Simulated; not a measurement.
# N on 1T-TiS2 monolayer: molecular dynamics, part 3 of 3

The plan is to see how the atoms of the slab or sheet move when hot. The start is relaxed first. Runs: 40 steps of 15 fs under a Nosé-Hoover thermostat at 900 K; 60 steps of 1 fs under a Langevin thermostat at 1800 K. The slab cell is 2×2, 1 layer thick, and the adsorbate is set down on it by hand.

DFT PBE, plane waves, PAW, scalar-relativistic, no spin polarisation. Earlier steps stand in the parts before.

## Step 9: Frames and traces

The trajectory, every 4 steps (energies from step 0); msd is the mean square displacement from the start, the centre of mass held:

```csv
time (fs),T (K),potential energy change (meV/atom),height over the top layer (Å),msd S (Å²),msd N (Å²),msd Ti (Å²)
0.0,1662,0.0,-0.46,0.000,0.000,0.000
4.0,1763,9.0,-0.50,0.002,0.004,0.001
8.0,1348,34.5,-0.54,0.008,0.015,0.003
12.0,977,56.3,-0.53,0.015,0.017,0.006
16.0,641,66.3,-0.50,0.022,0.011,0.006
20.0,1087,72.2,-0.44,0.024,0.002,0.006
24.0,1494,106.7,-0.39,0.027,0.006,0.007
28.0,1789,94.2,-0.42,0.029,0.003,0.009
32.0,2190,88.4,-0.44,0.036,0.001,0.012
36.0,2432,103.6,-0.44,0.047,0.003,0.015
40.0,1943,113.2,-0.47,0.057,0.014,0.018
44.0,1903,112.7,-0.47,0.065,0.031,0.021
48.0,1971,111.8,-0.46,0.071,0.054,0.026
52.0,1801,113.8,-0.47,0.078,0.087,0.030
56.0,2350,117.2,-0.47,0.088,0.121,0.039
60.0,2352,129.7,-0.48,0.099,0.141,0.055
```

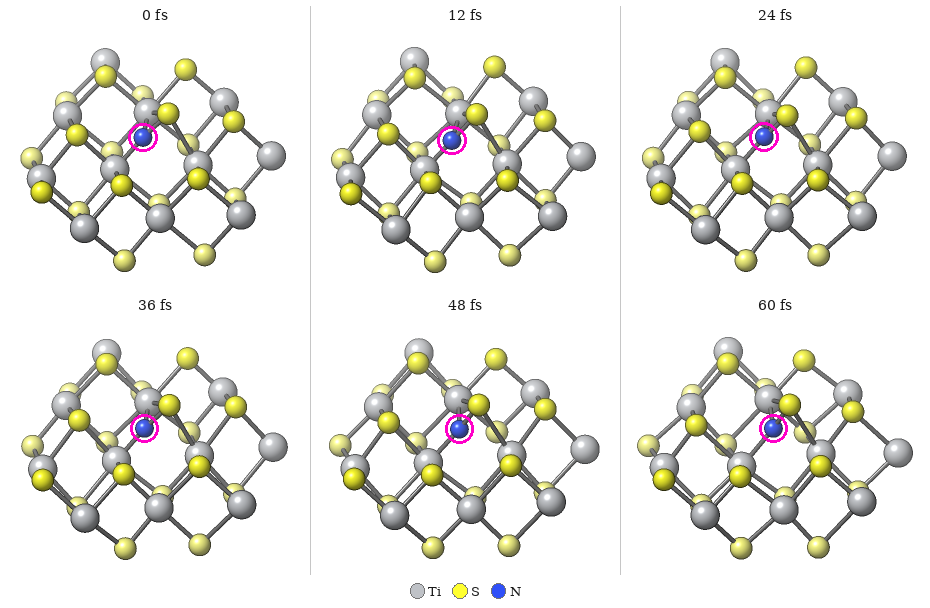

Six frames of the run, seen from above, slightly tilted. Each atom of the cell is drawn once, at one copy chosen for all pictures, so bonds across the cell's faces may be missing, with copies of the slab's atoms added to fill out the patch; deeper layers are paler. Atoms are followed across the cell's faces. Sticks are the contacts of the first frame, kept unless stretched by 40 %.

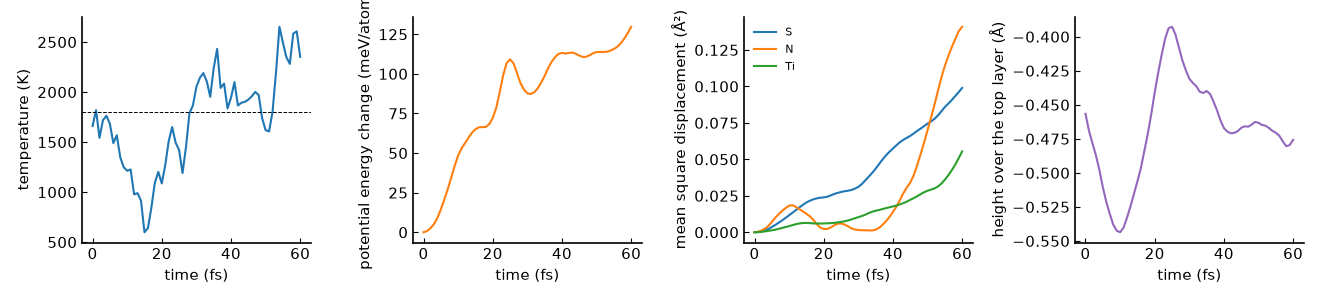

Traces against time; each panel has its own scale. The dashed line is the set temperature.

## Step 10: Frames from the trajectory

Positions (Å) and forces (eV/Å):

```xyz
13
Lattice="6.820 0.000 0.000 -3.410 5.906 0.000 0.000 0.000 14.900" Properties=species:S:1:pos:R:3:forces:R:3 pbc="T T T" time_fs=8.0 T=1348 dE=0.4485
Ti    0.025    0.019    2.381   -1.009   -0.113    0.565
S     1.694    0.412    4.540   -0.010    0.932   -1.252
S     0.084    1.935    0.951    0.069    0.615   -0.336
Ti   -1.344    3.031    2.407   -0.409   -0.242    0.491
S     0.278    3.946    3.824   -0.681    0.599   -0.183
S    -1.606    5.097    1.151    0.526   -0.081   -0.466
Ti    3.278    0.224    2.699    0.736    0.269   -0.012
S     5.204    1.198    3.936    0.317   -0.416   -0.389
S     3.669    2.120    0.951   -0.257   -0.573   -0.210
Ti    1.966    3.020    2.243    0.221    1.186   -1.254
S     3.489    3.882    3.824    0.113    0.524    0.251
S     1.753    5.121    0.981    0.289    0.166    0.574
N     1.879    1.598    3.362    0.094   -2.868    2.223
13
Lattice="6.820 0.000 0.000 -3.410 5.906 0.000 0.000 0.000 14.900" Properties=species:S:1:pos:R:3:forces:R:3 pbc="T T T" time_fs=15.0 T=599 dE=0.8457
Ti    0.036    0.022    2.396   -1.645   -0.194    0.537
S     1.686    0.460    4.515   -0.195    0.048   -0.309
S     0.088    1.912    0.972    0.156    0.649   -0.527
Ti   -1.319    3.044    2.405   -0.473   -0.289    0.691
S     0.314    3.900    3.824   -0.941    1.212   -0.086
S    -1.647    5.099    1.147    0.978    0.013   -0.507
Ti    3.227    0.229    2.703    1.398    0.124   -0.219
S     5.201    1.209    3.933    0.249   -0.583   -0.459
S     3.678    2.246    0.974   -0.079   -1.280   -0.709
Ti    1.976    3.029    2.234   -0.075    1.504   -1.139
S     3.533    3.821    3.828    0.030    1.010    0.287
S     1.743    5.119    0.928    0.416    0.227    1.076
N     1.896    1.635    3.394    0.179   -2.440    1.363
13
Lattice="6.820 0.000 0.000 -3.410 5.906 0.000 0.000 0.000 14.900" Properties=species:S:1:pos:R:3:forces:R:3 pbc="T T T" time_fs=22.0 T=1509 dE=1.1488
Ti   -0.005    0.033    2.400   -1.645   -0.379    0.078
S     1.641    0.468    4.522   -0.914   -3.859    3.549
S     0.043    1.946    0.992    0.774   -0.036   -0.840
Ti   -1.325    3.053    2.404   -0.511    0.086    0.949
S     0.286    3.883    3.787   -0.399    1.184    0.295
S    -1.641    5.072    1.186    0.776    0.447   -0.570
Ti    3.221    0.250    2.742    1.831   -0.913   -0.477
S     5.227    1.172    3.899    0.185   -0.689   -0.044
S     3.690    2.263    1.000   -0.351   -1.538   -1.087
Ti    1.987    2.989    2.216   -0.446    0.859    0.314
S     3.571    3.754    3.830   -0.388    1.245    0.235
S     1.704    5.125    0.916    0.632   -0.035    1.292
N     1.904    1.518    3.487    0.457    3.628   -3.693
13
Lattice="6.820 0.000 0.000 -3.410 5.906 0.000 0.000 0.000 14.900" Properties=species:S:1:pos:R:3:forces:R:3 pbc="T T T" time_fs=30.0 T=2053 dE=1.1405
Ti   -0.061    0.031    2.385   -1.043   -0.159   -0.291
S     1.558    0.481    4.612   -0.066   -1.600    1.051
S    -0.021    1.961    0.971    1.131   -0.352   -0.653
Ti   -1.346    3.086    2.439   -0.871   -0.090    0.642
S     0.247    3.840    3.733    0.386    1.457    1.108
S    -1.584    5.014    1.210    0.234    1.026   -0.588
Ti    3.223    0.277    2.803    1.810   -1.487   -0.494
S     5.298    1.093    3.893   -0.304   -0.594    0.249
S     3.642    2.230    1.027    0.367   -1.679   -1.589
Ti    1.984    2.953    2.161   -1.280    1.208    1.141
S     3.599    3.727    3.881   -0.721    1.026   -0.229
S     1.650    5.204    0.930    0.694   -0.518    1.182
N     1.909    1.499    3.469   -0.336    1.762   -1.530
13
Lattice="6.820 0.000 0.000 -3.410 5.906 0.000 0.000 0.000 14.900" Properties=species:S:1:pos:R:3:forces:R:3 pbc="T T T" time_fs=38.0 T=2085 dE=1.4372
Ti   -0.108   -0.018    2.387   -0.041    0.360   -0.574
S     1.450    0.473    4.760    1.188    0.933   -2.186
S    -0.039    1.901    0.869    0.938    0.168    0.502
Ti   -1.402    3.101    2.475   -0.454   -0.270   -0.259
S     0.228    3.814    3.709    0.643    1.507    1.318
S    -1.519    5.028    1.204    0.007    0.656   -0.284
Ti    3.265    0.257    2.851    0.372   -0.685    0.014
S     5.357    0.980    3.913   -0.788    0.059    0.465
S     3.648    2.235    1.056    0.889   -1.781   -2.006
Ti    1.961    2.927    2.096   -2.442    0.899    1.720
S     3.609    3.746    3.885   -0.873    0.645   -0.248
S     1.581    5.291    0.984    0.553   -1.096    0.741
N     1.825    1.507    3.446    0.008   -1.396    0.797
13
Lattice="6.820 0.000 0.000 -3.410 5.906 0.000 0.000 0.000 14.900" Properties=species:S:1:pos:R:3:forces:R:3 pbc="T T T" time_fs=45.0 T=1924 dE=1.4503
Ti   -0.120   -0.086    2.383    0.825    0.972   -0.167
S     1.433    0.502    4.825    1.065    0.861   -2.120
S    -0.053    1.827    0.763    0.910    0.522    1.262
Ti   -1.476    3.081    2.474    0.466    0.076   -0.195
S     0.244    3.866    3.719    0.022    0.677    0.695
S    -1.466    5.059    1.209   -0.273    0.072   -0.217
Ti    3.342    0.221    2.853   -0.672   -0.334    0.402
S     5.348    0.929    3.923   -0.348    0.501    0.414
S     3.657    2.252    1.030    0.558   -1.448   -1.709
Ti    1.909    2.913    2.055   -2.462   -0.126    1.918
S     3.578    3.772    3.859   -0.790    0.323   -0.200
S     1.563    5.274    1.076    0.148   -1.294   -0.295
N     1.742    1.413    3.433    0.550   -0.800    0.212
13
Lattice="6.820 0.000 0.000 -3.410 5.906 0.000 0.000 0.000 14.900" Properties=species:S:1:pos:R:3:forces:R:3 pbc="T T T" time_fs=52.0 T=1801 dE=1.4793
Ti   -0.109   -0.116    2.349    1.249    1.237    0.300
S     1.426    0.532    4.869    0.695    0.254   -1.156
S    -0.037    1.769    0.712    0.756    0.861    1.363
Ti   -1.528    3.032    2.457    0.406    0.340   -0.312
S     0.210    3.923    3.745    0.020   -0.103    0.530
S    -1.419    5.094    1.176   -0.565   -0.434    0.069
Ti    3.369    0.193    2.878   -1.106   -0.219    0.316
S     5.328    0.931    3.932    0.128    0.702    0.176
S     3.624    2.285    0.986    0.121   -0.951   -1.059
Ti    1.811    2.914    2.049   -1.647   -0.795    1.516
S     3.553    3.843    3.805   -0.643   -0.134    0.041
S     1.534    5.256    1.149   -0.082   -1.318   -1.069
N     1.682    1.282    3.435    0.668    0.561   -0.716
13
Lattice="6.820 0.000 0.000 -3.410 5.906 0.000 0.000 0.000 14.900" Properties=species:S:1:pos:R:3:forces:R:3 pbc="T T T" time_fs=60.0 T=2352 dE=1.6866
Ti   -0.012   -0.147    2.308    0.629    1.002    0.269
S     1.356    0.528    4.924    0.714    0.286   -1.379
S    -0.031    1.777    0.681    0.514    0.969    1.264
Ti   -1.579    2.978    2.445   -0.030    0.093    0.140
S     0.227    4.007    3.718   -0.176   -1.200    1.030
S    -1.363    5.112    1.117   -1.213   -0.390    0.302
Ti    3.331    0.199    2.911   -0.568    0.247   -0.114
S     5.302    0.968    3.954    0.211    0.864   -0.405
S     3.594    2.333    1.001   -0.378   -0.714   -0.592
Ti    1.630    2.910    2.051   -0.281   -1.023    0.643
S     3.524    3.955    3.811   -0.068   -0.440    0.116
S     1.462    5.181    1.220    0.834   -0.534   -1.075
N     1.651    1.189    3.424   -0.188    0.840   -0.201
```

On run 2: Against a set 1800 K the second half averages 2094 K with a spread of 272 K (in equilibrium 13 atoms would scatter by about 408 K, over a far longer run). No atom gets farther than 0.50 Å from its start, with the drift of the whole removed, against a typical distance of 2.3 Å between sites at the start.

## Step 11: What came out

What follows sums up all 3 parts.

```
                                     quantity                                      value
                      relaxation of the start                   20 moves, 2.621 eV lower
                                run 1: length               16 steps of 15 fs, cut short
      run 1: temperature, first and last step                              900 and 154 K
              run 1: temperature, second half               mean 381 K, from 4 to 3208 K
         run 1: potential energy, second half  +2004 meV/atom from this run's first step
run 1: largest change of the conserved energy                         391480.46 meV/atom
                                run 2: length                           60 steps of 1 fs
      run 2: temperature, first and last step                            1662 and 2352 K
              run 2: temperature, second half           mean 2094 K, from 1607 to 2653 K
         run 2: potential energy, second half   +110 meV/atom from this run's first step
 run 2: mean square displacement, second half              S 0.065, N 0.051, Ti 0.025 Å²
```

In words: Mean temperatures of the second halves: none that means anything (unstable run), 2094 K. Bonds changed in run 1 (an artefact of the unstable or too long step). In the last run: no atom gets farther than 0.50 Å from its start, with the drift of the whole removed, against a typical distance of 2.3 Å between sites at the start. A run of 60 fs with 13 atoms shows the motion but fixes no equilibrium value. The cell holds an odd number of electrons and spin is off, so an unpaired electron is smeared over both spins. The settings are cheap ones for dynamics (low accuracy level or one k-point).

Time and hardware: 3 timed runs behind this (inputs of 13 atoms; 1 unconverged or failed) lasted 2.3 to 12 min of wall time each, on one thread of Arm Neoverse V2. For example: PBE relaxation, 2.3 min; PBE dynamics run, 7 min. Launch command: `dft run input.yaml --threads 1 --pin off --max-ram 3072MiB --backend cpu --events-out ev --progress --plain --runs-dir out`. The times give a sense of scale, and aren't a controlled comparison. The hosts were shared, and the program was a development build.
